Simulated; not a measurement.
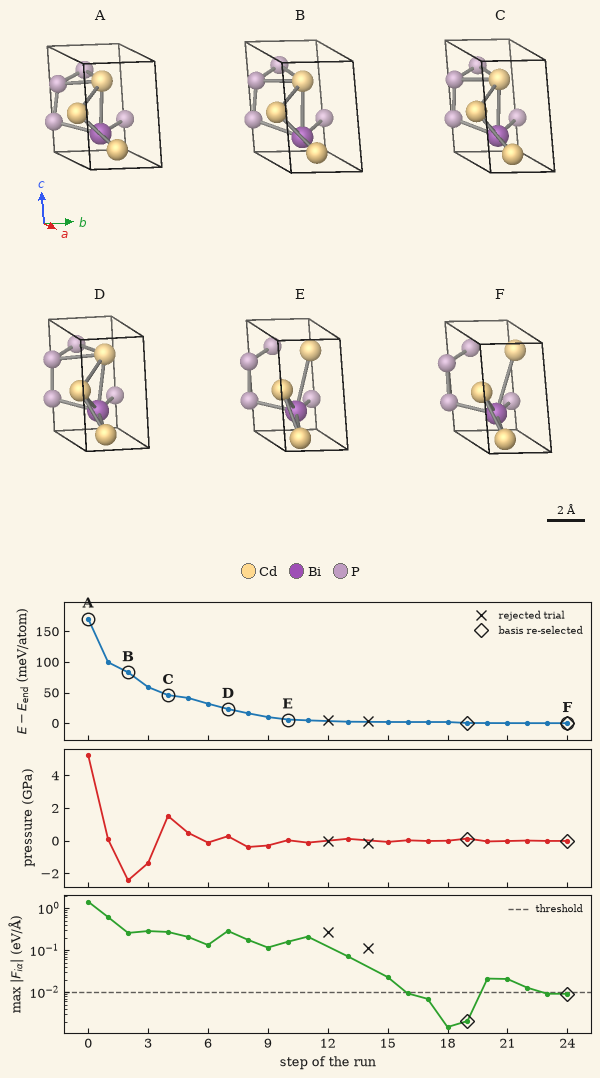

Frames of a relaxation of crystalline Cd₃BiP₃ (built on the Zn3PBr3-6 type type), marked on the history of the run. Style: ball-and-stick. Shown: the cell of the calculation, slightly off an axis.

Case: shaken.

The calculation used DFT, PBEsol, plane waves, PAW. (plane-wave cutoff 420 eV; k-point mesh 4 × 4 × 4; occupations fermi dirac; smearing width 0.05 eV; no spin polarisation; cell and atoms relaxed; force threshold 0.01 eV/Å; at most 120 steps)

> Describe the path.

The atom that moves furthest relative to the cell is a Cd atom (1.25 Å roughly along [0 3 1]). Largest moves by element: Cd 1.25 Å, P 0.56 Å, Bi 0.11 Å. The drawn cell changes as follows: a 6.478 → 7.328 Å (+13.1 %), b 4.136 → 3.689 Å (−10.8 %), c 5.840 → 6.062 Å (+3.8 %), α 90.8° → 91.6°, β 102.6° → 105.9°, γ 90.7° → 96.8°; the volume changes by +2.3 %. Some distances before and after: Cd–P 2.762 → 3.990 Å, Cd–P 2.903 → 3.685 Å, Cd–Cd 3.033 → 3.777 Å, Cd–P 2.882 → 3.619 Å. Near contacts open, among them: Cd–P (2.76 → 3.99 Å). Bond angles that change, for instance: Cd–Cd–P 128.7° → 174.0°, Cd–Cd–Bi 133.2° → 175.3°, Cd–P–P 61.9° → 97.9°. The space group stays P1 (No. 1). Over 20 accepted moves (24 points after the start) the energy falls by 171 meV per atom. Largest force component: 1.4 eV/Å at the start, 0.0091 eV/Å at the end. The pressure goes from 5.26 to −0.01 GPa. The line search rejected the trial steps at points 12, 14 of the run, counted from 0. At 2 points the geometry stayed and the basis and grid were re-selected for the new cell (energy shift of 1.6 meV per atom at most each time). The run took 3.2 min on 4 threads of Arm Neoverse V2, with other jobs on the host, peak memory 0.61 GiB. Energy changes below include the shifts from bases selected anew. From step 0 to 2: Bi and P atoms move most (0.24 Å), volume +6.8 %, energy −87.8 meV per atom. From step 2 to 4: Cd and P atoms move most (0.11 Å), volume −7.9 %, energy −37.2 meV per atom. From step 4 to 7: a Cd atom moves most (0.39 Å), volume +3.0 %, energy −22.7 meV per atom. From step 7 to 10: a Cd atom moves most (0.53 Å), volume +0.4 %, energy −17.2 meV per atom. From step 10 to 24: a Cd atom moves most (0.31 Å), volume +0.5 %, energy −6.0 meV per atom.

```tsv
step	E − E(0), meV/atom	largest force component, eV/Å	pressure, GPa	volume, Å³/atom	note
0	0.00	1.4299	5.26	21.812	
1	-71.30	0.6123	0.09	22.569	
2	-87.75	0.2575	-2.42	23.301	
3	-111.84	0.2849	-1.37	22.490	
4	-125.00	0.2713	1.52	21.461	
5	-129.56	0.2073	0.50	21.761	
6	-138.99	0.1329	-0.11	21.996	
7	-147.74	0.2865	0.28	22.112	
8	-154.66	0.1766	-0.38	22.468	
9	-160.90	0.1153	-0.29	22.375	
10	-164.92	0.1584	0.04	22.198	
11	-166.31	0.2097	-0.11	22.277	
12	-165.71	0.2657	-0.02	22.178	rejected
13	-168.51	0.0715	0.12	22.233	
14	-168.14	0.1124	-0.16	22.391	rejected
15	-168.95	0.0229	-0.07	22.306	
16	-169.01	0.0094	0.03	22.282	
17	-169.01	0.0069	-0.01	22.298	
18	-169.02	0.0015	0.00	22.294	
19	-170.59	0.0021	0.14	22.294	same geometry, new basis
20	-170.71	0.0210	-0.04	22.371	
21	-170.80	0.0206	-0.01	22.352	
22	-170.85	0.0127	0.02	22.321	
23	-170.87	0.0092	-0.01	22.319	
24	-170.88	0.0091	-0.01	22.319	same geometry, new basis
```

Limits of the set-up: the k-point mesh may be coarse for a cell with partly filled bands.
